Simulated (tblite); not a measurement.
```xyz
26
charge 0, multiplicity 1
C     3.2437    1.7546   -0.5200
C     2.4812    0.9258   -0.1143
C     1.5276   -0.0603    0.3555
C     1.0535   -0.9369   -0.8098
C     0.0088   -1.9593   -0.3735
C    -1.2044   -1.3059    0.3380
B    -0.5370   -0.5694    1.5603
C     0.3371    0.6472    1.0754
C    -0.4334    1.5841    0.1202
C    -1.8705    1.1114   -0.0969
C    -1.9501   -0.3300   -0.5994
H     3.9260    2.4727   -0.8651
H     2.0330   -0.6999    1.0916
H     1.9162   -1.4581   -1.2340
H     0.6468   -0.3011   -1.5968
H     0.4699   -2.6763    0.3117
H    -0.3395   -2.5161   -1.2476
H    -1.8815   -2.1215    0.6084
H    -0.5185   -0.9906    2.6520
H     0.7779    1.2464    1.8775
H    -0.4621    2.5900    0.5443
H     0.0793    1.6637   -0.8397
H    -2.4055    1.1774    0.8555
H    -2.3688    1.7745   -0.8087
H    -1.5478   -0.3850   -1.6126
H    -3.0029   -0.6145   -0.6588
```

What structure does this define?

The molecule is C₁₀H₁₅B. Its SMILES string is `C#C[C@@H]1CC[C@H]2B[C@@H]1CCC2`. Independent rings (smallest set): 2 of 6 members. Among its groups: alkyne, B–H bond. This geometry has C1 symmetry. Coordination: 2 C linear; 8 C tetrahedral; 1 B trigonal planar.

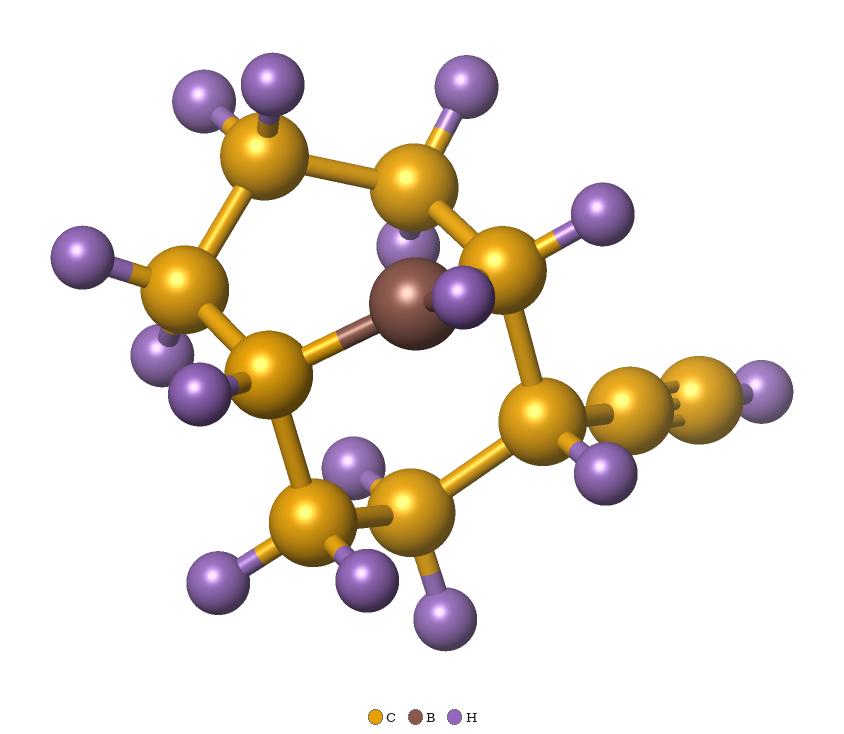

Source: calculation with tblite.

Timing: the GFN2-xTB harmonic vibrations run behind this (26 atoms in its input) took 1.4 s of wall time on 2 threads of Intel Xeon at 2.6 GHz, with a peak memory of 0.18 GiB. The host was shared with other jobs.
